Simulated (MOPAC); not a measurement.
# PM6(5 orbitals) (COSMO ethanol, active occupied 2, ci CISDT, root 3) run of C2H6NSi2 (SMILES N#C[SiH]C[SiH3])

Aim: the energy difference between two shapes of C2H6NSi2 at PM6(5 orbitals) (COSMO ethanol, active occupied 2, ci CISDT, root 3), from 2 runs. 

Program for the calculation: MOPAC 23.2.5.

5 further runs of the same task are left out: 2 that didn't finish, 3 set aside as unsound or not needed.

## 1. The structure to begin with

C2H6NSi2 has 11 atoms, charge 0, and is taken as a doublet. SMILES: `N#C[SiH]C[SiH3]`. The coordinates come from a GFN2-xTB relaxation. This is one conformer, not always the lowest.

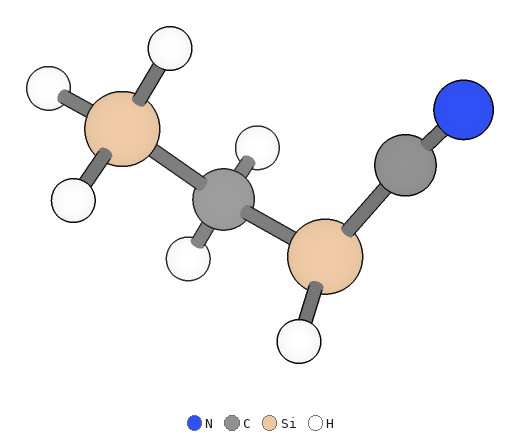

The structure, seen from a chosen angle (nitrogen blue, carbon grey, silicon light orange, hydrogen white).

## 2. The excited states at PM6(5 orbitals) (COSMO ethanol, active occupied 2, ci CISDT, root 3)

Input file job.mop:

```
pm6 root=3 cisdt meci rhf eps=24.9 doublet 1scf c.i.=(5,2) threads=1 aux(precision=6)
excited of C2H6NSi2

N      2.437080 1    -1.787410 1     1.714690 1
C      1.477410 1    -1.150970 1     1.623290 1
Si    -0.149640 1    -0.317200 1     1.574730 1
C     -0.971200 1    -0.295130 1    -0.126730 1
Si    -0.057770 1     0.771830 1    -1.423610 1
H     -0.177240 1     0.900730 1     2.370600 1
H     -1.993520 1     0.070990 1    -0.020230 1
H     -1.048980 1    -1.314210 1    -0.507730 1
H     -0.031040 1     2.153870 1    -0.937960 1
H     -0.787000 1     0.706380 1    -2.690220 1
H      1.301890 1     0.261110 1    -1.576830 1
```

On the command line:

```sh
$ mopac job.mop
```

job.out:

```text
MOPAC v23.2.5
PM6 CALCULATION RESULTS

 *  PM6        - The PM6 Hamiltonian to be used
 *  CISDT      - C.I. USES 1, 2 AND 3 ELECTRON EXCITATIONS
 *  DOUBLET    - SPIN STATE DEFINED AS A DOUBLET
 *  RHF        - RESTRICTED HARTREE-FOCK CALCULATION
 *  C.I.=(N,M) - 2 DOUBLY FILLED LEVELS USED IN A C.I. INVOLVING 5 M.O.'S
 *  ROOT       - IN A C.I. CALCULATION, ROOT "3" TO BE OPTIMIZED.
 *  EPS=24.9   - USE COSMO IMPLICIT SOLVATION MODEL
 *  1SCF       - DO 1 SCF AND THEN STOP
 *  THREADS=1  - MULTI-THREADING NOT USED
 *  AUX        - OUTPUT AUXILIARY INFORMATION
 *  MECI       - M.E.C.I. WORKING TO BE PRINTED
pm6 root=3 cisdt meci rhf eps=24.9 doublet 1scf c.i.=(5,2) threads=1 aux(precision=6)
 excited of C2H6NSi2

   ATOM   CHEMICAL          X               Y               Z
  NUMBER   SYMBOL      (ANGSTROMS)     (ANGSTROMS)     (ANGSTROMS)

     1       N          2.43708000  *  -1.78741000  *   1.71469000  *
     2       C          1.47741000  *  -1.15097000  *   1.62329000  *
     3      Si         -0.14964000  *  -0.31720000  *   1.57473000  *
     4       C         -0.97120000  *  -0.29513000  *  -0.12673000  *
     5      Si         -0.05777000  *   0.77183000  *  -1.42361000  *
     6       H         -0.17724000  *   0.90073000  *   2.37060000  *
     7       H         -1.99352000  *   0.07099000  *  -0.02023000  *
     8       H         -1.04898000  *  -1.31421000  *  -0.50773000  *
     9       H         -0.03104000  *   2.15387000  *  -0.93796000  *
    10       H         -0.78700000  *   0.70638000  *  -2.69022000  *
    11       H          1.30189000  *   0.26111000  *  -1.57683000  *

          CARTESIAN COORDINATES

    NO.       ATOM           X           Y           Z

     1         N          2.4371     -1.7874      1.7147
     2         C          1.4774     -1.1510      1.6233
     3        Si         -0.1496     -0.3172      1.5747
     4         C         -0.9712     -0.2951     -0.1267
     5        Si         -0.0578      0.7718     -1.4236
     6         H         -0.1772      0.9007      2.3706
     7         H         -1.9935      0.0710     -0.0202
     8         H         -1.0490     -1.3142     -0.5077
     9         H         -0.0310      2.1539     -0.9380
    10         H         -0.7870      0.7064     -2.6902
    11         H          1.3019      0.2611     -1.5768

           Empirical Formula: C2 H6 N Si2  =    11 atoms

      MOLECULAR POINT GROUP   :   C1

 DOUBLET STATE CALCULATION

      THERE ARE   13 DOUBLY FILLED LEVELS

      RHF CALCULATION, NO. OF DOUBLY OCCUPIED LEVELS = 13

                       NO. OF SINGLY OCCUPIED LEVELS =    1

 -------------------------------------------------------------------------------
 pm6 root=3 cisdt meci rhf eps=24.9 doublet 1scf c.i.=(5,2) threads=1 aux(precision=6)
 excited of C2H6NSi2

     1SCF WAS SPECIFIED, SO BFGS WAS NOT USED
     SCF FIELD WAS ACHIEVED

                              PM6 CALCULATION

          FINAL HEAT OF FORMATION =         93.61147 KCAL/MOL =     391.67040 KJ/MOL
          VAN DER WAALS AREA      =        154.25 SQUARE ANGSTROMS

          DIELECTRIC ENERGY       =         -0.28703 EV
          COSMO AREA              =        154.25 SQUARE ANGSTROMS
          COSMO VOLUME            =        152.93 CUBIC ANGSTROMS

          IONIZATION POTENTIAL    =          7.348330 EV          STATE:   3 DOUBLET A
          HOMO (SOMO) LUMO (EV)   =      -10.815 ( -4.153) -0.017
          NO. OF FILLED LEVELS    =         13
          AND NO. OF OPEN LEVELS  =          1
          MOLECULAR WEIGHT        =        100.2471         POINT GROUP:  C1

          MOLECULAR DIMENSIONS (Angstroms)

            Atom       Atom       Distance
            H    10    N     1     6.00141
            H    11    H     6     3.84771
            H     9    H     8     3.41780

          SCF CALCULATIONS        =          2

          WALL-CLOCK TIME         =      0.039 SECONDS
          COMPUTATION TIME        =      0.036 SECONDS

   ATOM   CHEMICAL          X               Y               Z
  NUMBER   SYMBOL      (ANGSTROMS)     (ANGSTROMS)     (ANGSTROMS)

     1       N          2.43708000  *  -1.78741000  *   1.71469000  *
     2       C          1.47741000  *  -1.15097000  *   1.62329000  *
     3      Si         -0.14964000  *  -0.31720000  *   1.57473000  *
     4       C         -0.97120000  *  -0.29513000  *  -0.12673000  *
     5      Si         -0.05777000  *   0.77183000  *  -1.42361000  *
     6       H         -0.17724000  *   0.90073000  *   2.37060000  *
     7       H         -1.99352000  *   0.07099000  *  -0.02023000  *
     8       H         -1.04898000  *  -1.31421000  *  -0.50773000  *
     9       H         -0.03104000  *   2.15387000  *  -0.93796000  *
    10       H         -0.78700000  *   0.70638000  *  -2.69022000  *
    11       H          1.30189000  *   0.26111000  *  -1.57683000  *

                             CARTESIAN COORDINATES

   1    N        2.437080000    -1.787410000     1.714690000
   2    C        1.477410000    -1.150970000     1.623290000
   3   Si       -0.149640000    -0.317200000     1.574730000
   4    C       -0.971200000    -0.295130000    -0.126730000
   5   Si       -0.057770000     0.771830000    -1.423610000
   6    H       -0.177240000     0.900730000     2.370600000
   7    H       -1.993520000     0.070990000    -0.020230000
   8    H       -1.048980000    -1.314210000    -0.507730000
   9    H       -0.031040000     2.153870000    -0.937960000
  10    H       -0.787000000     0.706380000    -2.690220000
  11    H        1.301890000     0.261110000    -1.576830000

           Empirical Formula: C2 H6 N Si2  =    11 atoms

      MOLECULAR POINT GROUP   :   C1

                  EIGENVALUES
 -31.68234 -24.91285 -19.50918 -18.07090 -15.25640 -14.25273 -13.91190 -13.80142
 -12.18917 -11.94754 -11.36002 -11.25361 -10.81487  -4.15283  -0.01680   0.13185
   0.47880   0.54796   1.09926   1.17251   1.22567   1.68758   1.90793   1.95275
   2.46474   2.52984   2.91537   3.17237   4.02785   4.47414   4.65990   4.78260
   4.80357   5.75177   5.81593   6.81822

              NET ATOMIC CHARGES AND DIPOLE CONTRIBUTIONS

  ATOM NO.   TYPE          CHARGE      No. of ELECS.   s-Pop       p-Pop       d-Pop
    1          N          -0.305423        5.3054     1.79875     3.50667
    2          C          -0.125016        4.1250     1.26838     2.85664
    3         Si           0.460218        3.5398     1.27143     1.65787     0.61048
    4          C          -0.854871        4.8549     1.09969     3.75518
    5         Si           0.290664        3.7093     1.19070     1.91938     0.59926
    6          H           0.096346        0.9037     0.90365
    7          H           0.236358        0.7636     0.76364
    8          H           0.231608        0.7684     0.76839
    9          H          -0.006967        1.0070     1.00697
   10          H          -0.006638        1.0066     1.00664
   11          H          -0.016279        1.0163     1.01628
 DIPOLE           X         Y         Z       TOTAL
 POINT-CHG.    -4.474     3.822    -0.727     5.929
 HYBRID        -2.401    -3.414     1.654     4.490
 SUM           -6.875     0.408     0.928     6.949

          ATOMIC ORBITAL ELECTRON POPULATIONS

     Atom    s        px        py        pz      x^2-y^2     xz        z^2       yz        xy
    1  N   1.79875   1.24403   1.15007   1.11258
    2  C   1.26838   1.04214   0.93131   0.88319
    3 Si   1.27143   0.66066   0.42977   0.56745   0.10414   0.06175   0.08128   0.11026   0.25305
    4  C   1.09969   1.28167   1.23610   1.23741
    5 Si   1.19070   0.66045   0.64311   0.61581   0.18357   0.12694   0.14446   0.08151   0.06279
    6  H   0.90365
    7  H   0.76364
    8  H   0.76839
    9  H   1.00697
   10  H   1.00664
   11  H   1.01628

          MULTI-ELECTRON CONFIGURATION INTERACTION CALCULATION

          COMPONENT OF SPIN  =  0.5

           NO OF CONFIGURATIONS CONSIDERED = 91

 CONFIGURATIONS CONSIDERED IN C.I.
 M.O. NUMBER :        12  13  14  15  16
          ENERGY

              1        1   1   1   0   0
         -1.4264       1   1   0   0   0

              2        1   1   1   0   0
          3.7452       1   0   1   0   0

              3        1   1   1   0   0
          4.6839       1   0   0   1   0

              4        1   1   1   0   0
          4.8118       1   0   0   0   1

              5        1   1   1   0   0
          4.9160       0   1   1   0   0

              6        1   1   1   0   0
          5.9970       0   1   0   1   0

              7        1   1   1   0   0
          5.9997       0   1   0   0   1

              8        1   1   1   0   0
         13.0038       0   0   1   1   0

              9        1   1   1   0   0
         13.0892       0   0   1   0   1

             10        1   1   1   0   0
         13.8937       0   0   0   1   1

             11        1   1   0   1   0
          0.5842       1   1   0   0   0

             12        1   1   0   1   0
          4.8229       1   0   1   0   0

             13        1   1   0   1   0
          6.9709       1   0   0   1   0

             14        1   1   0   1   0
          6.6920       1   0   0   0   1

             15        1   1   0   1   0
          6.0125       0   1   1   0   0

             16        1   1   0   1   0
          8.3028       0   1   0   1   0

             17        1   1   0   1   0
          7.8987       0   1   0   0   1

             18        1   1   0   1   0
         14.3767       0   0   1   1   0

             19        1   1   0   1   0
         14.0553       0   0   1   0   1

             20        1   1   0   1   0
         16.0690       0   0   0   1   1

             21        1   1   0   0   1
          0.6850       1   1   0   0   0

             22        1   1   0   0   1
          4.9524       1   0   1   0   0

             23        1   1   0   0   1
          6.6936       1   0   0   1   0

             24        1   1   0   0   1
          7.5289       1   0   0   0   1

             25        1   1   0   0   1
          6.0064       0   1   1   0   0

             26        1   1   0   0   1
          7.8899       0   1   0   1   0

             27        1   1   0   0   1
          8.6000       0   1   0   0   1

             28        1   1   0   0   1
         13.9926       0   0   1   1   0

             29        1   1   0   0   1
         14.7854       0   0   1   0   1

             30        1   1   0   0   1
         16.3923       0   0   0   1   1

             31        1   0   1   1   0
          4.6781       1   1   0   0   0

             32        1   0   1   1   0
         12.3030       1   0   1   0   0

             33        1   0   1   1   0
         13.5181       1   0   0   1   0

             34        1   0   1   1   0
         13.2680       1   0   0   0   1

             35        1   0   1   1   0
         13.3845       0   1   1   0   0

             36        1   0   1   1   0
         14.7418       0   1   0   1   0

             37        1   0   1   1   0
         14.3666       0   1   0   0   1

             38        1   0   1   1   0
         24.2020       0   0   1   1   0

             39        1   0   1   1   0
         23.9094       0   0   1   0   1

             40        1   0   1   1   0
         24.9902       0   0   0   1   1

             41        1   0   1   0   1
          4.8616       1   1   0   0   0

             42        1   0   1   0   1
         12.5153       1   0   1   0   0

             43        1   0   1   0   1
         13.3235       1   0   0   1   0

             44        1   0   1   0   1
         14.1876       1   0   0   0   1

             45        1   0   1   0   1
         13.4611       0   1   1   0   0

             46        1   0   1   0   1
         14.4117       0   1   0   1   0

             47        1   0   1   0   1
         15.1505       0   1   0   0   1

             48        1   0   1   0   1
         23.9006       0   0   1   1   0

             49        1   0   1   0   1
         24.7222       0   0   1   0   1

             50        1   0   1   0   1
         25.3962       0   0   0   1   1

             51        1   0   0   1   1
          6.5956       1   1   0   0   0

             52        1   0   0   1   1
         13.3164       1   0   1   0   0

             53        1   0   0   1   1
         15.3340       1   0   0   1   0

             54        1   0   0   1   1
         15.7912       1   0   0   0   1

             55        1   0   0   1   1
         14.2811       0   1   1   0   0

             56        1   0   0   1   1
         16.4409       0   1   0   1   0

             57        1   0   0   1   1
         16.7729       0   1   0   0   1

             58        0   1   1   1   0
          5.8055       1   1   0   0   0

             59        0   1   1   1   0
         13.3223       1   0   1   0   0

             60        0   1   1   1   0
         14.5561       1   0   0   1   0

             61        0   1   1   1   0
         14.1705       1   0   0   0   1

             62        0   1   1   1   0
         16.0795       0   1   1   0   0

             63        0   1   1   1   0
         17.4556       0   1   0   1   0

             64        0   1   1   1   0
         16.9448       0   1   0   0   1

             65        0   1   1   1   0
         26.8076       0   0   1   1   0

             66        0   1   1   1   0
         26.3794       0   0   1   0   1

             67        0   1   1   1   0
         27.4790       0   0   0   1   1

             68        0   1   1   0   1
          5.8638       1   1   0   0   0

             69        0   1   1   0   1
         13.4093       1   0   1   0   0

             70        0   1   1   0   1
         14.2363       1   0   0   1   0

             71        0   1   1   0   1
         14.9648       1   0   0   0   1

             72        0   1   1   0   1
         16.0309       0   1   1   0   0

             73        0   1   1   0   1
         17.0002       0   1   0   1   0

             74        0   1   1   0   1
         17.6035       0   1   0   0   1

             75        0   1   1   0   1
         26.3810       0   0   1   1   0

             76        0   1   1   0   1
         27.0670       0   0   1   0   1

             77        0   1   1   0   1
         27.7598       0   0   0   1   1

             78        0   1   0   1   1
          7.7401       1   1   0   0   0

             79        0   1   0   1   1
         14.3528       1   0   1   0   0

             80        0   1   0   1   1
         16.3891       1   0   0   1   0

             81        0   1   0   1   1
         16.7108       1   0   0   0   1

             82        0   1   0   1   1
         16.9932       0   1   1   0   0

             83        0   1   0   1   1
         19.1718       0   1   0   1   0

             84        0   1   0   1   1
         19.3682       0   1   0   0   1

             85        0   0   1   1   1
         13.7520       1   1   0   0   0

             86        0   0   1   1   1
         23.7509       1   0   1   0   0

             87        0   0   1   1   1
         24.8542       1   0   0   1   0

             88        0   0   1   1   1
         25.2047       1   0   0   0   1

             89        0   0   1   1   1
         26.2831       0   1   1   0   0

             90        0   0   1   1   1
         27.5288       0   1   0   1   0

             91        0   0   1   1   1
         27.7540       0   1   0   0   1

  STATE       ENERGY (EV)        Q.N.  SPIN   SYMMETRY              POLARIZATION
         ABSOLUTE     RELATIVE                                X           Y           Z

    1    -1.444866    0.000000     1   DOUBLET     A         0.0149      0.0328      0.0007
    2     0.527197    1.972063     2   DOUBLET     A         0.0051      0.0017      0.0328
    3+    0.662640    2.107506     3+  DOUBLET     A
    4     3.328164    4.773030     4   DOUBLET     A         0.0002      0.0000      0.0007
    5     3.939140    5.384006     1   QUARTET     A
    6     4.223960    5.668827     5   DOUBLET     A         0.0003      0.0000      0.0047
    7     4.366208    5.811074     2   QUARTET     A
    8     4.452288    5.897154     6   DOUBLET     A         0.0208      0.0052      0.1849
    9     4.614331    6.059197     7   DOUBLET     A         0.0113      0.0023      0.0878
   10     4.336970    5.781837     8   DOUBLET     A         0.0002      0.0000      0.0010
   11     4.986985    6.431851     9   DOUBLET     A         0.0085      0.0019      0.0637
   12     5.109199    6.554065     3   QUARTET     A
   13     5.185160    6.630026    10   DOUBLET     A         0.0000      0.0018      0.0065
   14     5.458297    6.903163    11   DOUBLET     A         0.0001      0.0004      0.0004
   15     5.485565    6.930431     4   QUARTET     A
   16     5.521696    6.966562    12   DOUBLET     A         0.0002      0.0005      0.0005
[... 67 lines of this table left out ...]
   84    22.904346   24.349212    11   ???????     A
   85    23.971586   25.416452    12   ???????     A
   86    23.365362   24.810228    13   ???????     A
   87    24.020699   25.465565    14   ???????     A
   88    23.981273   25.426139    15   ???????     A
   89    24.776045   26.220911     6   TRIPLET     A
   90    25.139154   26.584020    16   ???????     A
   91    25.352776   26.797642    17   ???????     A

           'RELATIVE ENERGY' Is relative to the lowest state calculated.
           This may or may not be the ground state.
           The "+" symbol indicates the root used.

 *                    *
 * JOB ENDED NORMALLY *
 *                    *

 TOTAL JOB TIME:             0.07 SECONDS

 == MOPAC DONE ==
```

Run time: 0.08 s. Hardware: 1 thread of Arm Neoverse N1, shared host.

The roots found:

| excited state | energy (eV) | label |
| --- | --- | --- |
| 1 | 1.972 | doublet |
| 2 | 2.108 | doublet |
| 3 | 4.773 | doublet |
| 4 | 5.384 | quartet |
| 5 | 5.669 | doublet |
| 6 | 5.811 | quartet |
| 7 | 5.897 | doublet |
| 8 | 6.059 | doublet |
| 9 | 5.782 | doublet |
| 10 | 6.432 | doublet |
| 11 | 6.554 | quartet |
| 12 | 6.630 | doublet |
| 13 | 6.903 | doublet |
| 14 | 6.930 | quartet |
| 15 | 6.967 | doublet |
| 16 | 7.383 | doublet |
| 17 | 7.705 | quartet |
| 18 | 7.815 | doublet |
| 19 | 8.009 | doublet |
| 20 | 8.174 | doublet |

(Part 1 of 2 ends here.)
